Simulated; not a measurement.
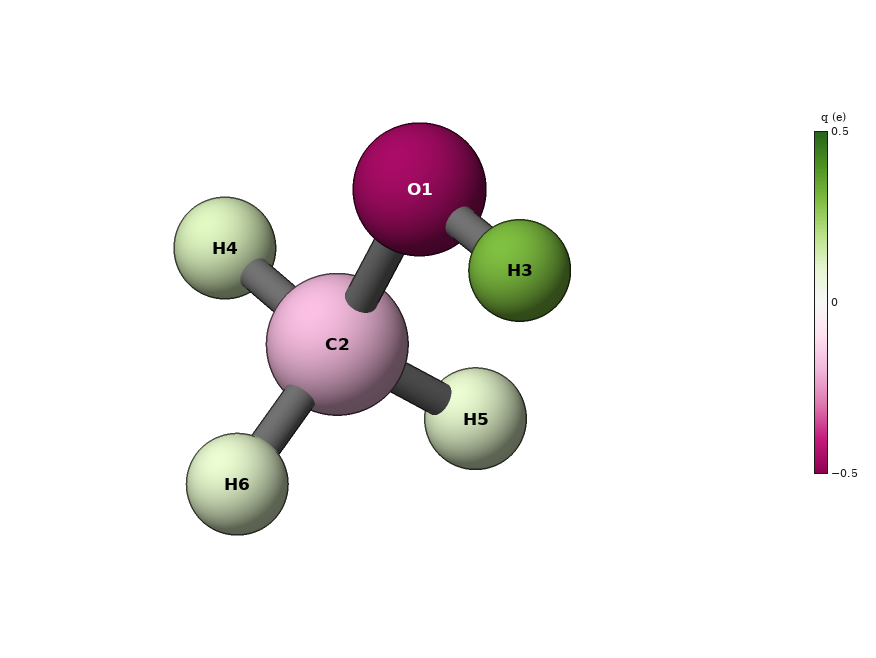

Atoms are coloured by their Mulliken charges. The geometry was computed by an optimisation with PBE0-D4/def2-TZVP. Properties computed with RKS PBE0-D4/def2-TZVP.

Which atom carries the highest charge (most positive or least negative)?

H3 (0.31 e).

And the lowest?

O1 (−0.46 e).

List the Mulliken charges.

| atom | value (e) |
| --- | --- |
| O1 | −0.46 |
| C2 | −0.19 |
| H3 | 0.31 |
| H4 | 0.13 |
| H5 | 0.11 |
| H6 | 0.11 |

Mulliken values depend strongly on the basis set and can even reverse the polarity of a bond.

The PBE0-D4/def2-TZVP vibrational analysis behind this (6 atoms in its input) took 10 s on 4 threads of Arm Neoverse V1. The host was shared, so the time is rough. The program was a development build.
